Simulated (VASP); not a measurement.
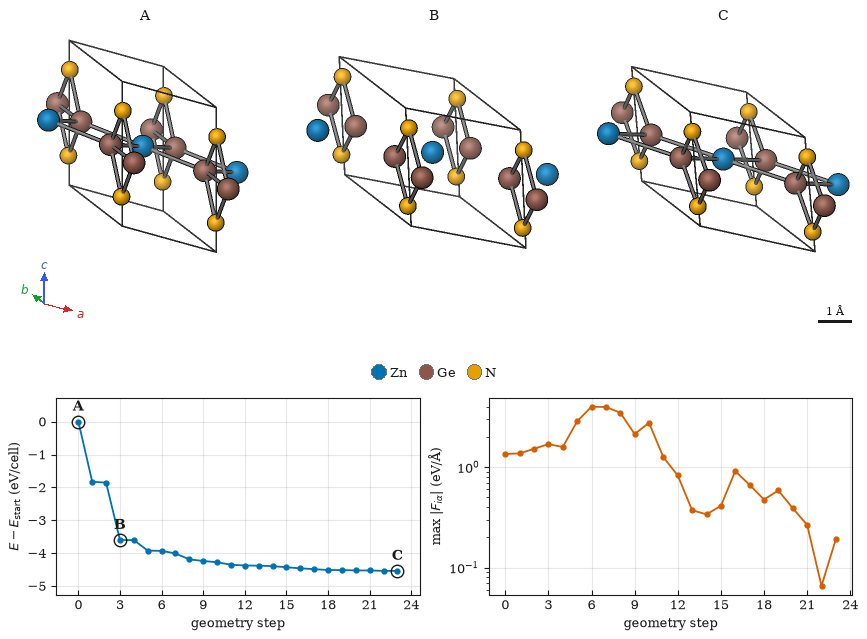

Frames of a relaxation of a crystal of ZnGe₂N₂ (a generated structure, set up in P2/m), marked on the history of the run. Style: ball-and-stick. Shown: the cell of the calculation, slightly off an axis.

The run lets cell and atoms move.

The calculation used Kohn-Sham DFT of a periodic cell, PBE, VASP PAW PBE potentials, recommended in VASP.

Input file:
```
SYSTEM = ZnGe2N2
  PREC = Normal
  ENCUT = 520
  EDIFF = 1E-4
  ISMEAR = 0
  SIGMA = 0.15
  LREAL = .False.
  LASPH = .True.
  NELM = 60
  ALGO = Fast
  ISIF = 3
  LWAVE = .False.
  LCHARG = .False.
  GGA = PE
  IBRION = 2
  NSW = 24
  EDIFFG = -0.08
```

Run as
```bash
cat potpaw_PBE.64/Zn/POTCAR potpaw_PBE.64/Ge_d/POTCAR potpaw_PBE.64/N/POTCAR > POTCAR
mpirun -np 1 vasp_std > vasp.out
```

Q: What happens along the run?

A: The relaxation stopped without meeting its thresholds, so the last structure isn't shown to be converged. The largest moves relative to the cell, 0.15 Å, are those of Ge atoms. By element the largest moves are Ge 0.15 Å, N 0.11 Å. Zn stays in place. The drawn cell changes as follows: a 3.216 → 3.860 Å (+20.0 %), b 5.736 → 6.319 Å (+10.2 %), c 4.604 → 3.669 Å (−20.3 %), β 108.8° → 111.1°; the volume changes by +3.9 %. Some distances before and after: N–N 1.874 → 1.276 Å, Ge–Ge 2.557 → 3.114 Å, Ge–Zn 2.261 → 2.508 Å, Ge–N 1.870 → 1.964 Å. New near contacts form: N–N (1.87 → 1.28 Å). Among the angles between lasting bonds that change: N–Ge–N 93.8° → 75.1°, Ge–N–Ge 86.2° → 104.9°, Zn–Ge–Zn 90.7° → 100.6°. The space group stays P2/m (No. 10). Over 23 geometry steps the energy falls by 4.541 eV per cell of the calculation. The largest force component goes from 1.4 to 0.19 eV/Å. Pressure: 16.64 GPa at the start and 0.13 GPa at the end. From step 0 to 3: N atoms move most (0.13 Å), volume +23.2 %, energy −3.600 eV per cell of the calculation. From step 3 to 23: Ge atoms move most (0.26 Å), volume −15.7 %, energy −0.941 eV per cell of the calculation.

```tsv
step	E − E(0), meV/atom	largest force component, eV/Å	pressure, GPa	volume, Å³/atom
0	0.00	1.3507	16.64	16.075
1	-365.41	1.3708	-7.54	20.109
2	-371.30	1.5237	-8.77	20.863
3	-720.01	1.6941	-3.02	19.811
4	-720.66	1.5884	-3.83	19.871
5	-784.36	2.8549	-1.19	18.502
6	-786.25	3.9981	0.09	18.211
7	-801.54	3.9724	-0.19	17.979
8	-838.16	3.4862	0.89	17.291
9	-847.34	2.1354	4.34	15.965
10	-855.57	2.7627	2.49	16.554
11	-870.23	1.2556	1.23	16.669
12	-875.09	0.8264	-0.67	16.874
13	-876.11	0.3720	-0.31	16.820
14	-878.91	0.3389	-0.75	16.830
15	-885.77	0.4113	0.28	16.858
16	-892.23	0.9125	1.20	16.907
17	-897.19	0.6657	0.45	17.005
18	-902.63	0.4757	-0.43	17.226
19	-902.79	0.5860	-1.54	17.291
20	-905.11	0.3896	-1.94	17.238
21	-905.15	0.2662	-2.05	17.245
22	-907.73	0.0657	-1.07	16.991
23	-908.20	0.1920	0.13	16.701
```

Timing: the PBE cell relaxation behind this (5 atoms in its input) lasted 3.8 min of wall time on one MPI rank of Intel Xeon Platinum 8488C (Sapphire Rapids). The host was shared with other jobs.
